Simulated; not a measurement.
# VCuS2 (NaFeO2 type): one cell, many starting occupations, part 4 of 4

DFT+U has many self-consistent solutions. How far apart do the states of VCuS2 (NaFeO2 type) lie when only the starting occupations change? Cell and atoms stay fixed. The start comes from a prototype table, not from a measured structure.

DFT PBE+U (U = 7 eV, J = 0.9 eV on V d), plane waves, PAW. The steps go on from the part before.

### Step 5. Random orbitals: fully mixed, first filling

input.yaml reads:

```yaml
crystal:
  lattice:
    - [1.79370813, 1.03559787, 6.51184499]
    - [-1.79370813, 1.03559787, 6.51184499]
    - [0.0, -2.07119574, 6.51184499]
  atoms:
    - { symbol: Cu, position: [0.5, 0.5, 0.5] }
    - { symbol: V, position: [0.0, 0.0, 0.0], spin: 2.0 }
    - { symbol: S, position: [0.2667, 0.2667, 0.2667] }
    - { symbol: S, position: [0.7333, 0.7333, 0.7333] }
basis:
  ecutwfc: 420
  ecutrho_ratio: 4
kpoints:
  mp_grid: { grid: [6, 6, 6] }
hamiltonian:
  xc: pbe
  hubbard:
    sites:
      - { site: 1, l: d, u: 7.0, j: 0.9, starting_ns: [{ spin: up, occupation_matrix: s1up }, { spin: down, occupation_matrix: s1down }] }
    occupation_matrices:
      s1up:
        matrix:
          - [0.95287, -0.07488, 0.08621, -0.00263, 0.05415]
          - [-0.07488, 0.03608, 0.04432, 0.05108, -0.06953]
          - [0.08621, 0.04432, 0.2888, 0.25867, -0.3268]
          - [-0.00263, 0.05108, 0.25867, 0.27703, -0.32952]
          - [0.05415, -0.06953, -0.3268, -0.32952, 0.44523]
      s1down:
        matrix:
          - [0.02, 0.0, 0.0, 0.0, 0.0]
          - [0.0, 0.02, 0.0, 0.0, 0.0]
          - [0.0, 0.0, 0.02, 0.0, 0.0]
          - [0.0, 0.0, 0.0, 0.02, 0.0]
          - [0.0, 0.0, 0.0, 0.0, 0.02]
    ns_hold: until_converged
scf:
  occupations: { method: gaussian, width: 0.05 }
  lower_state_search: "off"
  max_iter: 150
output:
  forces: true
  stress: true
  eigenvalues: true
  populations: true
  hubbard: { sites: [{ site: 1, l: d }] }
  write_density: true
  write_potential: true
  elf: true
  volumetric_format: npy
magnetization:
  spin_polarized: true
```

The typed matrices are held until the SCF converges, then released.

Started as:

```
> dft run input.yaml --threads 2 --pin off --max-ram 3072MiB --backend cpu --events-out ev --progress --plain --runs-dir out
```

What it wrote:

```text
Warning: crystal.symmetry: narrowed to the stabiliser of the occupation matrices — unitary ops 12 → 2; lowered by the specified shell (site 1, l: d); largest admitted image defect 2.2e-16, smallest excluded 4.2e-1 — at a splitting's scale: the group the occupation matrices' own texture admits
Warning: RAYON_NUM_THREADS=2 ignored (pool sized by the plan → 2); use --threads N
basis.fft_grid_basis auto: the FFT boxes are laid along the combinations [[1, -1, 0], [0, 1, 0], [0, -1, 1]] of the cell's own vectors, 3.587, 6.833 and 3.587 Å long. The dense box has 24×48×24 points. Along the cell's own vectors, as sized, it would have 48×48×48, 4.00 times as many. Of the 12 symmetry operations that the crystal satisfies within crystal.symmetry.tolerance (time reversal apart; of a slab, those that keep its plane) the dense box along the cell's own vectors carries 12, and the one as laid loses 8 of those. basis.fft_grid_basis: typed keeps the cell's own vectors: state it where this run's energies or levels are differenced outside the engine with another run's, or held beside a run that keeps those vectors. Those combinations have planes normal to reciprocal vector 3, as the cell's own vectors have. Each planar average written beside output.write_density, output.write_potential has a row for each plane of the box: 24. The volumetric files lie along those combinations, not along the cell's own vectors: a cube or XSF file states them, and fields.json those of NumPy files.
Cu: projections on atomic orbitals take those of the free atom [Ne] 3s2 3p6 3d10 4s1, of charge +0.00 (hamiltonian.pseudopotentials.projection_atoms); the dataset's partial waves leave at most 2.0e-6 of an orbital's norm unspanned inside its sphere
V: projections on atomic orbitals take those of the free atom [Ne] 3s2 3p6 3d3 4s2, of charge +0.00 (hamiltonian.pseudopotentials.projection_atoms); the dataset's partial waves leave at most 5.8e-7 of an orbital's norm unspanned inside its sphere
S: projections on atomic orbitals take those of the free atom [Ne] 3s2 3p4, of charge +0.00 (hamiltonian.pseudopotentials.projection_atoms); the dataset's partial waves leave at most 1.6e-7 of an orbital's norm unspanned inside its sphere
Engine: dft, aarch64-unknown-linux-gnu
Pseudopotentials: kind: paw
Pseudopotential: Cu, paw, valence charge 19, recommended cutoff 420 eV (normal), Cu.paw
Pseudopotential: V, paw, valence charge 13, recommended cutoff 420 eV (normal), V.paw
Pseudopotential: S, paw, valence charge 6, recommended cutoff 420 eV (normal), S.paw
Functional definition: PBE
  parameter kappa = 0.804
  parameter beta = 0.06672455060314922
  exchange = pbe_x(kappa = kappa, mu = beta*pi^2/3)
  correlation = pbe_c(beta = beta)
Crystal: 4 atoms, lattice volume = 72.577 Å³
Basis set: ecut = 420 eV, 1419 PW (Γ), FFT grids on a1−a2, a2, −a2+a3, exchange–correlation on 48×96×48 points (8 copies of the dense FFT grid, shifted against one another)
Bands: 28, of which v1, the nominal top of the filled ones, is band 22 counted from 1 (21 counted from 0)
Symmetry: 2 space group operations
k-points: 112 of 216
Non-local potential: Cu, projectors of the file, l = 0: 3, l = 1: 2, l = 2: 3, l = 3: 1
Non-local potential: V, projectors of the file, l = 0: 3, l = 1: 2, l = 2: 3, l = 3: 1
Non-local potential: S, projectors of the file, l = 0: 2, l = 1: 2, l = 2: 2
PAW form: soft (Blöchl's): semilocal exchange-correlation on the pseudo side does not see the compensation charge
PAW one-centre angular grid: Cu, 590 points (default); XC on 64 Gauss nodes
PAW one-centre angular grid: V, 590 points (default); XC on 64 Gauss nodes
PAW one-centre angular grid: S, 110 points (default); XC on 64 Gauss nodes
Initial density: superposition of atomic densities (chi_scale 0.1, normalization cell, long waves kept (reshape's long-wave potential 0.10 eV rms))
Starting moments: Σ|m| = 2 μB on 1 of 4 sites
Initial wavefunctions: pseudopotential atomic-orbital guess
Functional: x = pbe(κ = 0.804, μ = 0.2195149727645171), c = pbe(β = 0.06672455060314922)
SCF iter   1: F=—  HF=-11341.295575 eV  |F-HF|=—  |Δ(HF+E_count)|=         —  Δρ=2.07e-1 (↑2.07e-1 ↓1.81e-1)  dr2=1.65e2  dr2_m=4.16e-1  M=2.356 μB ∫|m|=2.614 μB  β_m=1.00  ethr=3.10e-3  ⟨swp⟩=5.1  Hψ=24875  notcnv=0
preconditioner: auto → Kerker (q_TF=auto, 2.510 Å⁻¹)  [metal: Δε(μ)=0.002 eV  Ē_g=6.458 eV  σ=0.050 eV  W_gap=0.02  n_scr=22 (ndim 8)  ℏωp=23.1 eV  f_vac=0.000  D(μ)=18.63/eV (n_scr^D=398)]
spin=Collinear: Kerker preconditioning applied to the charge; magnetization (m = ρ↑ − ρ↓) channel mixes plain (no charge-response kernel on spin).
SCF iter   2: F=—  HF=-11346.191488 eV  |F-HF|=—  |Δ(HF+E_count)|=    4.90e0  Δρ=1.28e-1 (↑1.28e-1 ↓1.03e-1)  dr2=2.12e1  dr2_m=2.63e-1  M=2.000 μB ∫|m|=2.053 μB  β_m=0.30  ethr=3.10e-3  ⟨swp⟩=3.7  Hψ=18307  notcnv=0  defer=159
preconditioner: auto → Resta (q_TF=auto, 2.510 Å⁻¹)  ε∞=6.3  [insulator: Δε(μ)=1.744 eV  Ē_g=9.990 eV  σ=0.050 eV  W_gap=1.00  n_scr=22 (ndim 8)  ℏωp=23.1 eV  f_vac=0.000  D(μ)=0.00/eV (n_scr^D=0)  ε∞_Penn≈6.3]
spin=Collinear: Resta preconditioning applied to the charge; magnetization (m = ρ↑ − ρ↓) channel mixes plain (no charge-response kernel on spin).
SCF iter   3: F=—  HF=-11339.590024 eV  |F-HF|=—  |Δ(HF+E_count)|=    6.60e0  Δρ=6.75e-2 (↑6.75e-2 ↓4.99e-2)  dr2=6.34e0  dr2_m=9.86e-2  M=2.000 μB ∫|m|=2.067 μB  β_m=0.30  ethr=3.10e-3  ⟨swp⟩=3.0  Hψ=16791  notcnv=0  defer=314
SCF iter   4: F=—  HF=-11338.340266 eV  |F-HF|=—  |Δ(HF+E_count)|=    1.25e0  Δρ=1.89e-2 (↑1.89e-2 ↓1.07e-2)  dr2=4.03e-1  dr2_m=2.71e-2  M=2.000 μB ∫|m|=2.097 μB  β_m=1.00  ethr=3.10e-3  ⟨swp⟩=2.8  Hψ=14456  notcnv=0  defer=290
SCF iter   5: F=—  HF=-11338.331088 eV  |F-HF|=—  |Δ(HF+E_count)|=   9.18e-3  Δρ=1.07e-2 (↑1.07e-2 ↓1.02e-2)  dr2=2.06e-1  dr2_m=9.58e-4  M=2.000 μB ∫|m|=2.112 μB  β_m=1.00  ethr=9.16e-4  ⟨swp⟩=2.3  Hψ=12443  notcnv=0  defer=286
SCF iter   6: F=—  HF=-11338.329259 eV  |F-HF|=—  |Δ(HF+E_count)|=   1.83e-3  Δρ=5.05e-3 (↑5.05e-3 ↓4.88e-3)  dr2=3.08e-2  dr2_m=1.02e-4  M=2.000 μB ∫|m|=2.106 μB  β_m=0.30  ethr=4.67e-4  ⟨swp⟩=2.5  Hψ=10676  notcnv=0  defer=286
SCF iter   7: F=—  HF=-11338.314681 eV  |F-HF|=—  |Δ(HF+E_count)|=   1.46e-2  Δρ=2.04e-3 (↑2.04e-3 ↓1.58e-3)  dr2=1.36e-2  dr2_m=1.46e-4  M=2.000 μB ∫|m|=2.100 μB  β_m=0.30  ethr=6.99e-5  ⟨swp⟩=2.0  Hψ=14046  notcnv=0  defer=290
Mixer restart at iter 7: flushing history
spin-set hold released at iteration 7 (site moments contracting): the magnetisation degrees of freedom join the quasi-Newton model from the next iteration; the mixer history was flushed
SCF iter   8: F=—  HF=-11338.317523 eV  |F-HF|=—  |Δ(HF+E_count)|=   2.84e-3  Δρ=1.63e-3 (↑1.56e-3 ↓1.63e-3)  dr2=2.95e-3  dr2_m=4.46e-5  M=2.000 μB ∫|m|=2.100 μB  β_m=0.36  ethr=3.10e-5  ⟨swp⟩=2.5  Hψ=10270  notcnv=0  defer=290
SCF iter   9: F=—  HF=-11338.321208 eV  |F-HF|=—  |Δ(HF+E_count)|=   3.68e-3  Δρ=7.98e-4 (↑6.86e-4 ↓7.98e-4)  dr2=7.02e-4  dr2_m=3.15e-5  M=2.000 μB ∫|m|=2.097 μB  β_m=0.65  ethr=6.71e-6  ⟨swp⟩=2.0  Hψ=7223  notcnv=0  defer=290
[... 36 lines left out ...]
SCF iter  45: F=—  HF=-11339.396912 eV  |F-HF|=—  |Δ(HF+E_count)|=   1.21e-3  Δρ=3.13e-4 (↑3.13e-4 ↓6.31e-5)  dr2=2.47e-5  dr2_m=1.77e-5  M=2.000 μB ∫|m|=2.136 μB  β_m=0.84  ethr=1.55e-10  ⟨swp⟩=5.1  Hψ=22458  notcnv=0  defer=324  recentre
SCF iter  46: F=—  HF=-11339.395889 eV  |F-HF|=—  |Δ(HF+E_count)|=   1.02e-3  Δρ=5.87e-4 (↑5.87e-4 ↓6.98e-5)  dr2=7.92e-5  dr2_m=5.74e-5  M=2.000 μB ∫|m|=2.153 μB  β_m=0.17  ethr=1.55e-10  ⟨swp⟩=4.9  Hψ=20333  notcnv=0  defer=324
SCF iter  47: F=—  HF=-11339.396517 eV  |F-HF|=—  |Δ(HF+E_count)|=   6.28e-4  Δρ=5.01e-4 (↑5.01e-4 ↓6.67e-5)  dr2=5.82e-5  dr2_m=4.19e-5  M=2.000 μB ∫|m|=2.149 μB  ethr=1.55e-10  ⟨swp⟩=7.3  Hψ=33675  notcnv=0
Mixer restart at iter 47: flushing history
iteration 47: the SCF's residuals had fallen too slowly under its mixing. It goes on by minimising its free energy, and can end on another state than longer mixing would; under `scf.algorithm: density_mixing` no SCF does so, but by `scf.convergence.dm_fallback`
SCF iter  48: F=—  HF=-11339.397632 eV  |F-HF|=—  |Δ(HF+E_count)|=   1.12e-3  Δρ=1.70e-4 (↑1.70e-4 ↓1.59e-4)  dr2=3.85e-5  dr2_m=7.35e-6  M=2.000 μB ∫|m|=2.140 μB  ethr=1.55e-10  ⟨swp⟩=4.1  Hψ=48399  notcnv=0
SCF iter  49: F=—  HF=-11339.397858 eV  |F-HF|=—  |Δ(HF+E_count)|=   2.26e-4  Δρ=9.37e-5 (↑9.37e-5 ↓7.41e-5)  dr2=1.20e-5  dr2_m=6.23e-7  M=2.000 μB ∫|m|=2.137 μB  ethr=1.55e-10  ⟨swp⟩=4.3  Hψ=30783  notcnv=0
SCF iter  50: F=—  HF=-11339.397856 eV  |F-HF|=—  |Δ(HF+E_count)|=   2.31e-6  Δρ=2.09e-5 (↑2.09e-5 ↓1.87e-5)  dr2=1.06e-6  dr2_m=4.67e-8  M=2.000 μB ∫|m|=2.137 μB  ethr=1.55e-10  ⟨swp⟩=2.6  Hψ=25410  notcnv=0
SCF iter  51: F=—  HF=-11339.397858 eV  |F-HF|=—  |Δ(HF+E_count)|=   2.28e-6  Δρ=5.82e-6 (↑5.82e-6 ↓5.61e-6)  dr2=2.36e-8  dr2_m=1.42e-8  M=2.000 μB ∫|m|=2.137 μB  ethr=1.55e-10  ⟨swp⟩=6.4  Hψ=40956  notcnv=0
SCF iter  52: F=-11339.397859 eV  HF=-11339.397859 eV  |F-HF|=3.02e-9  |Δ(HF+E_count)|=   1.04e-6  Δρ=3.08e-6 (↑3.08e-6 ↓2.44e-6)  dr2=6.16e-9  dr2_m=2.06e-9  M=2.000 μB ∫|m|=2.137 μB  ethr=5.37e-11  ⟨swp⟩=6.6  Hψ=39579  notcnv=0
SCF iter  53: F=-11339.397859 eV  HF=-11339.397859 eV  |F-HF|=3.02e-9  |Δ(HF+E_count)|=  3.64e-12  Δρ=3.08e-6 (↑3.08e-6 ↓2.44e-6)  dr2=6.16e-9  dr2_m=2.06e-9  M=2.000 μB ∫|m|=2.137 μB  ethr=1.40e-11  ⟨swp⟩=5.2  Hψ=37326  notcnv=0
SCF 1 converged in 53 iterations: F = -11339.397859 eV  dr2 = 6.16e-9
SCF converged after 53 iterations
Stability not told: the SCF's own minimisation came to no verdict on its close; the lowest value that the minimisation read is 1.4e-2 (residual 1.0e-3): no lower mode is shown, and none is ruled out
Magnetization: 2.0000 μB (23.0000 up, 21.0000 down)
Absolute magnetization: 2.1403 μB (∫|ρ↑−ρ↓|, with the PAW one-centre terms)
Spin contamination: 0.0118 ħ² per cell (⟨S²⟩ above its minimum at these occupations)
Per-site moments (μB) at R_I (Å): [(0.0044408330538773955, 1.174630797467061), (1.7371894034795408, 1.0090934701307772), (-0.021042913681398347, 1.0090934701307772), (-0.02104291368139828, 1.0090934701307772)]
Free energy (F): -11339.397859 eV
Harris-Foulkes:  -11339.397859 eV  (|F-HF|=3.02e-9)
Internal energy: -11339.397859 eV  (E = F + TS)
E sigma→0 (E₀):  -11339.397859 eV
Fermi energy:    9.442336 eV
--- Per-component energies (eV) ---
  E_band       = -709.615415
  E_kinetic    = 846.718957
  E_local      = -6961.339305  (includes V_loc(G=0)·N_el)
  E_nonlocal   = 424.612997
  E_hartree    = 3064.947547
  E_xc         = -409.545302
  E_vxc        = -449.355093  (∫ρ·V_xc dr)
  E_hubbard    = 2.888212  (on-site DFT+U / exact-exchange correction)
  E_vhub       = -4.520069  (the Hubbard potential's part of the band-sum identity)
  E_paw        = -3996.267327  (= ΣΔE_a)
  E_vpaw       = -695.629640  (= ΣTr[D̂ρ^β])
  E_aug_tail   = 0.000538  (compensation charges beyond the density's cutoff)
  E_ewald      = -4311.414177
  E_smearing   = -0.000000  (= −TS)
  E_closure    = -0.000000  (closes the sum)
  Σ components = -11339.397859   (vs F -11339.397859, Δ=0.00e0)
--- DFT+U+J on-site energies (Liechtenstein; fll double counting; per corrected site; eV) ---
  site 1 (l=d): U=7.0000  J=0.9000  Tr N=3.3759  E_int=29.011646  E_dc=26.123435  E_U=2.888212
--- Specified on-site occupations, and those of the state reported ---
  electrons in the specified blocks: 2.1000 specified, 3.3759 found
  site 1 (l=d) ↑: largest change of an orbital's occupation 0.6169; electrons 2.0000 specified, 2.6903 found; spectral distance 0.4265
  site 1 (l=d) ↓: largest change of an orbital's occupation 0.2554; electrons 0.1000 specified, 0.6856 found; spectral distance 0.3624
--- Forces (eV/Å), atoms counted from 1 ---
  atom   1  Cu     0.00000000     0.00000000     0.00000000
  atom   2  V      0.00000000     0.00000000     0.00000000
  atom   3  S     -0.04720623    -0.02719325    -1.80375019
  atom   4  S      0.04720623     0.02719325     1.80375019
  max |Σ_I F_I| component: 0.00e0 eV/Å
--- Stress (GPa, compression-positive) ---
        1.254795      -0.417962       0.364929
       -0.417981       1.737866       0.210415
        0.364906       0.210383      -1.698181
  P = ⅓ Tr σ = 0.4315 GPa (4.315 kbar)
--- Band table (eV; the first three rows and the last of 224) ---
  k-point 0 ↑: bands = ["-101.7703", "-59.2050", "-59.2004", "-59.2000", "-57.1474", "-31.0837", "-30.9038", "-30.8638", "-4.9914", "-3.4449", "2.0442", "3.1796", "5.0620", "5.9648", "6.8167", "7.4951", "7.7743", "7.8720", "7.9351", "7.9769", "7.9909", "8.1758", "8.1807", "10.2107", "10.8917", "11.8243", "12.1998", "13.5867"]
  k-point 1 ↑: bands = ["-101.7702", "-59.2050", "-59.2005", "-59.2001", "-57.1466", "-31.0870", "-30.9031", "-30.8715", "-4.7132", "-3.3587", "2.3633", "2.9957", "5.0747", "5.7853", "6.2507", "6.9206", "7.3702", "7.5228", "7.8095", "7.9542", "7.9717", "8.2772", "8.6218", "10.5600", "10.6649", "11.8041", "11.9778", "14.6078"]
  k-point 2 ↑: bands = ["-101.7702", "-59.2049", "-59.2009", "-59.2003", "-57.1453", "-31.0939", "-30.9024", "-30.8857", "-4.0294", "-3.2292", "2.5879", "3.0890", "4.5424", "5.3455", "5.6418", "6.4342", "6.8314", "7.0475", "7.7497", "8.0747", "8.1014", "8.2841", "8.5625", "10.5055", "10.7079", "11.6086", "12.9091", "14.0815"]
  k-point 111 ↓: bands = ["-101.7743", "-59.2164", "-59.2022", "-59.1980", "-55.2910", "-29.6106", "-28.8949", "-28.8410", "-4.8099", "-3.6556", "4.6670", "5.1828", "6.0864", "6.1380", "7.3075", "7.3122", "7.8119", "7.9229", "7.9241", "8.7795", "8.7880", "10.8378", "11.8961", "12.3675", "12.5276", "13.2198", "13.3962", "14.3443"]
Occupation matrices written to <dir>
--- Löwdin populations: 4 sites ---
  site symbol       q [e]    m [muB]
     0     Cu     18.4426     0.0123
     1      V     11.9163     2.0329
     2      S      6.7134    -0.0327
     3      S      6.7134    -0.0327
  spilling = 0.004872 (of n_electrons = 44.000000)
--- Occupation matrices: 1 shell (run DFT+U table (all-electron-ortho-atomic); ε = 1.26e-2) ---
  V1 d_3D: site group D3d (-3m)
  V1 d_3D up     Tr n = 2.6903  λ = 0.071 0.318 0.319 0.990 0.991  [xy 0.41 (T2g 1.00) Eg(0.86) | 2× yz 0.37 (Eg 0.96) Eg(0.98) | 2× z2 0.41 (T2g 0.96) Eg(0.59)]
  V1 d_3D dn     Tr n = 0.6856  λ = 0.035 0.038 0.066 0.272 0.275  [2× z2 0.45 (T2g 1.00) Eg(0.55) | xy 0.41 (T2g 1.00) Eg(0.89) | 2× yz 0.31 (Eg 1.00) Eg(1.00)]
  specified occupation → V1 d_3D up: matrix, ‖Δ‖_F = 0.8808, Tr Δ = -0.6903, displaced = 0.9214, d_λ = 0.4265; orbital distance = 0.9144
  specified occupation → V1 d_3D dn: matrix, ‖Δ‖_F = 0.3624, Tr Δ = -0.5856, displaced = 0.2928, d_λ = 0.3624; orbital distance = 0.0000
  Tr n, λ and their labels are of the run-group-symmetrised matrices; stabiliser: 4 of 24 elements of G0×{1,Θ} (closed), max defect 4.3e-4 at τ = 2.7e-3
```

It took 6 min on 2 threads of Arm Neoverse N1, shared host; peak memory 1.3 GiB.

It ends with a gap on the mesh of 1.27 eV, pressure 0.4 GPa, moments in spheres V 1.74 μB, largest force component 1.80 eV/Å, 2 symmetry operations imposed.

How the shells are filled (orbitals counted by the eigenvalues of the occupation matrices):

```
        shell  channel  electrons  over 0.8  0.2 to 0.8  under 0.2
V 3d (atom 2)       up       2.69         2           2          1
V 3d (atom 2)     down       0.69         0           2          3
```

Axes a, b and c in the maps are those of this run's conventional cell (a, b, c = 3.587, 3.587, 19.536 Å).

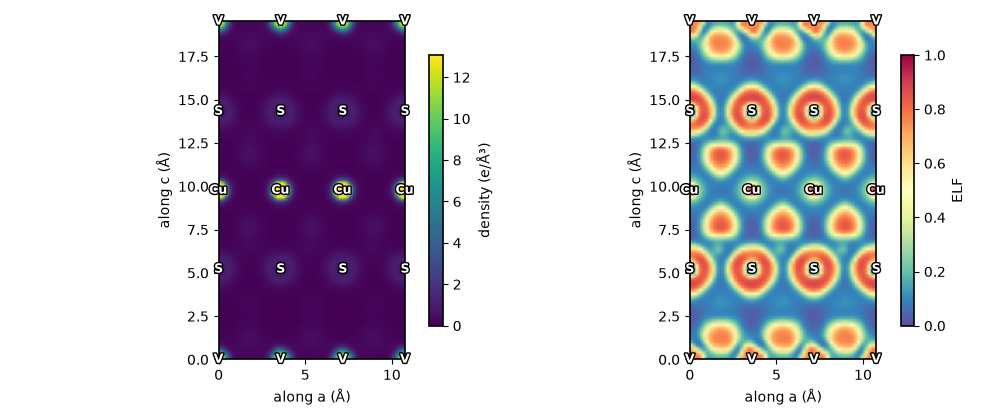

Density (left) and ELF (right) in a lattice plane of the grid's cell (edges 3.59 and 19.54 Å, at 0.000 of the third edge), which holds Cu and V and S. Only atoms in the plane are labelled; the density scale stops at 13.07 e/Å³. Both are smooth fields of the valence electrons: close to the nuclei they are not physical.

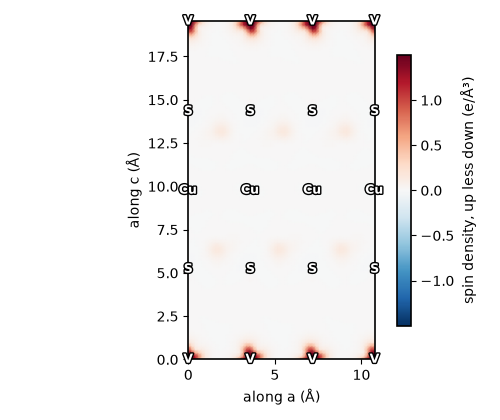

Spin density in a lattice plane of the grid's cell (edges 3.59 and 19.54 Å, at 0.000 of the third edge), which holds Cu and V and S.

The highest ELF values outside the cores: 0.89 on the S–V line, 0.8 Å from S; 0.89 in the shell around S, 0.8 Å from S; 0.88 beside S, off the lines to its neighbours, 0.9 Å from S.

### Step 6. Results

The summary covers parts 1 to 4.

Energies count from the lowest free state and have the smearing extrapolated to zero.

| start | energy (meV/atom) | gap (eV) | pressure (GPa) | largest moment (μB) | SCF cycles | time |
| --- | --- | --- | --- | --- | --- | --- |
| natural orbitals of the symmetric run, filled by rank | 0.0 | 1.28 | 0.5 | 1.74 | 25 | 28 s |
| random orbitals: single harmonics, first filling | 7.3 | 1.26 | 0.4 | 1.74 | 52 | 3.2 min |
| random orbitals: fully mixed, first filling | 7.3 | 1.27 | 0.4 | 1.74 | 53 | 6 min |
| from atoms, symmetry kept, no search | 35.9 | metal | 2.8 | 2.34 | 22 | 22 s |

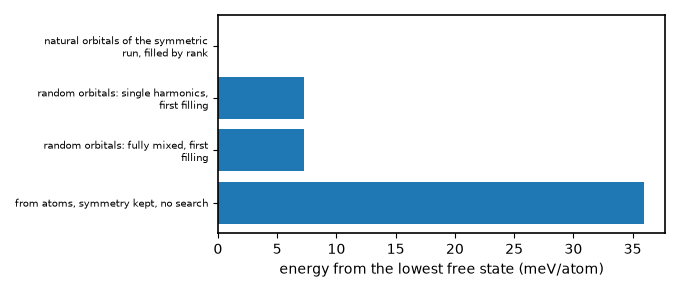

Energy of each end state.

The 4 free runs end at 3 energies more than 1 meV/atom apart (states closer than that can still differ), spread over 36 meV/atom; the lowest came from «natural orbitals of the symmetric run, filled by rank». Their gaps on the mesh range from zero to 1.28 eV, so the gap depends on the state reached. The plain start from atoms with symmetry kept ends 36 meV/atom above the lowest. Forces are 1.7 eV/Å or more in the runs compared: the fixed geometry is far from relaxed. The lowest state found need not be the ground state, and the geometry wasn't relaxed for any of them.
